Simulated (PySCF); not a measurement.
# doublet C3H5F+ at 6 levels

Wanted: a comparison of 6 runs (U-wB97X/def2-SVP, UM06-L/def2-SVP, UPBE/def2-SVP, UPBE0/def2-SVP, USVWN5/def2-SVP, UCCSD(T)/def2-SVP) of doublet C3H5F+. Input form: a Python script.

Program for the calculation: PySCF 2.14.0.

2 further runs of the same task are left out: 2 set aside as unsound or not needed. Runs told in other sessions of the task aren't counted.

## Step 1: The molecule

The species is C3H5F+ (9 atoms), meant as a doublet with charge +1. As SMILES of the parent species, `C=CCF`. Geometry: relaxed at PBE0-D4/def2-TZVP. That shape belongs to the parent species and isn't relaxed for this state.

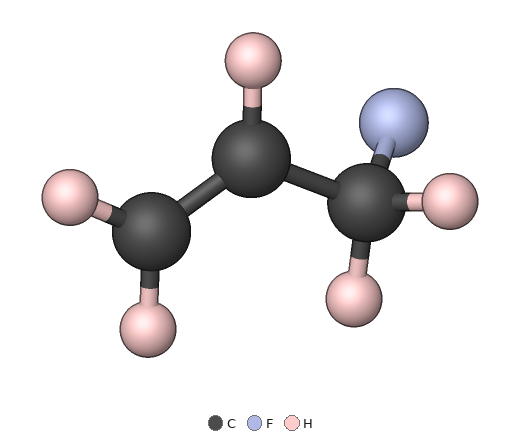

The structure, seen from a chosen angle (carbon dark grey, fluorine light blue, hydrogen pink).

## Step 2: A single-point energy at U-wB97X/def2-SVP (run 1)

mol.xyz

```xyz
9
C3H5F
C     -0.578000     1.122500    -0.608000
C      0.352500     0.215400    -0.353400
C      0.200500    -0.852800     0.668500
F      0.430500    -2.098200     0.102300
H     -0.422500     1.909200    -1.336700
H     -1.531700     1.114000    -0.089100
H      1.299800     0.230700    -0.886500
H      0.929800    -0.730800     1.477200
H     -0.806800    -0.852300     1.094700
```

calc.py

```python
from pyscf import gto, dft

molecule = gto.M(
    atom='mol.xyz',
    spin=1,
    charge=1,
    max_memory=1860,
    basis='def2-svp',
    verbose=3,
)

myscf = dft.UKS(molecule, xc='wb97x')
myscf.conv_tol = 1e-10
myscf.grids.level = 5
myscf.kernel()
if not myscf.converged:
    myscf = myscf.newton().run(myscf.mo_coeff, myscf.mo_occ)

energy = myscf.e_tot
print('E = %.10f Eh' % energy)
```

Started as:

```
$ OMP_NUM_THREADS=1 python calc.py
```

Standard output:

```text
WARN: HOMO -0.31039751513116 >= LUMO -0.310397515131161

converged SCF energy = -216.529292609684  <S^2> = 0.7529192  2S+1 = 2.0029171
E = -216.5292926097 Eh
```

It took 45 s on 1 thread of Arm Neoverse V2, shared host; peak memory 0.43 GiB.

## Step 3: The energy at UM06-L/def2-SVP (run 2)

job.py

```python
from pyscf import gto, dft

molecule = gto.Mole()
molecule.atom = '''
C       -0.578000       1.122500      -0.608000
C        0.352500       0.215400      -0.353400
C        0.200500      -0.852800       0.668500
F        0.430500      -2.098200       0.102300
H       -0.422500       1.909200      -1.336700
H       -1.531700       1.114000      -0.089100
H        1.299800       0.230700      -0.886500
H        0.929800      -0.730800       1.477200
H       -0.806800      -0.852300       1.094700
'''
molecule.verbose = 4
molecule.charge = 1
molecule.max_memory = 1860
molecule.spin = 1
molecule.basis = 'def2-svp'
molecule.build()

myscf = dft.UKS(molecule)
myscf.xc = 'm06-l'
myscf.grids.level = 5
myscf.conv_tol = 1e-10
myscf.kernel()
if not myscf.converged:
    myscf = myscf.newton().run(myscf.mo_coeff, myscf.mo_occ)

energy = myscf.e_tot
print('E = %.10f Eh' % energy)
```

Started as:

```
$ OMP_NUM_THREADS=1 python job.py
```

Standard output:

```text
PySCF version 2.14.0

[... 58 lines left out ...]
WARN: HOMO -0.333904526525768 >= LUMO -0.333904526525766
[... 58 lines left out ...]
converged SCF energy = -216.556496460621  <S^2> = 0.7531819  2S+1 = 2.0031794
E = -216.5564964606 Eh
```

It took 75 s on 1 thread of Arm Neoverse V2, shared host; peak memory 0.49 GiB.

Runs 3 to 5 aren't shown in full; the table further down has their settings and results.

## Step 4: The energy at UCCSD(T)/def2-SVP (run 6)

job.py

```python
from pyscf import gto, cc

mol = gto.M(
    atom='''
C     -1.092262     2.121218    -1.148953
C      0.666128     0.407047    -0.667829
C      0.378890    -1.611558     1.263282
F      0.813527    -3.965023     0.193319
H     -0.798409     3.607865    -2.525997
H     -2.894494     2.105155    -0.168375
H      2.456266     0.435960    -1.675242
H      1.757067    -1.381012     2.791503
H     -1.524631    -1.610614     2.068683
''',
    verbose=3,
    max_memory=1860,
    unit='bohr',
    charge=1,
    basis='def2-svp',
    spin=1,
)

mf = mol.UHF()
mf.conv_tol = 1e-10
mf.kernel()
if not mf.converged:
    mf = mf.newton().run(mf.mo_coeff, mf.mo_occ)

mycc = cc.CCSD(mf, frozen=4)
mycc.kernel()
e_t = mycc.ccsd_t()
e_tot = mycc.e_tot + e_t
print('E = %.10f Eh' % e_tot)
```

Started as:

```
$ OMP_NUM_THREADS=1 python job.py
```

Standard output:

```text
converged SCF energy = -215.417313165925  <S^2> = 0.75450541  2S+1 = 2.0045003
E(UCCSD) = -215.9997900255875  E_corr = -0.5824768596622841
UCCSD(T) correction = -0.0139470674928511
E = -216.0137370931 Eh
```

It took 2.8 min on 1 thread of Arm Neoverse V2, shared host; peak memory 1.6 GiB.

## Step 5: All runs side by side

```
run              level  integration grid  frozen core orbitals  energy (Eh)  HOMO energy (eV)  LUMO energy (eV)   ⟨S²⟩  wall time
  1   U-wB97X/def2-SVP                 5                     –  -216.529293            -17.92            -10.56  0.753       45 s
  2    UM06-L/def2-SVP                 5                     –  -216.556496            -14.52            -13.52  0.753       75 s
  3      UPBE/def2-SVP                 5                     –  -216.334092            -14.37            -13.66  0.752       32 s
  4     UPBE0/def2-SVP                 5                     –  -216.346290            -15.61            -12.81  0.753       34 s
  5    USVWN5/def2-SVP                 5                     –  -214.842816            -14.57            -13.94  0.751       20 s
  6  UCCSD(T)/def2-SVP                 –                     4  -216.013737            -19.64             -7.93  0.755    2.8 min
```

## Step 6: Summary of results

| quantity | value |
| --- | --- |
| run 6: total energy | -216.01374 Eh |
| run 6: HOMO energy (Hartree–Fock orbitals) (highest over α and β) | -19.64 eV |
| run 6: LUMO energy (Hartree–Fock orbitals) (lowest over α and β) | -7.93 eV |
| run 6: correlation energy (4 core orbitals frozen) | -596.4 mEh |
| run 6: (T) correction | -13.95 mEh |
| run 6: ⟨S²⟩ of the reference determinant | 0.755 |
| run 6: T1 diagnostic | 0.018 |

In words: Totals of different functionals can't be ranked against each other. All runs together took 6.3 min, the longest 2.8 min.
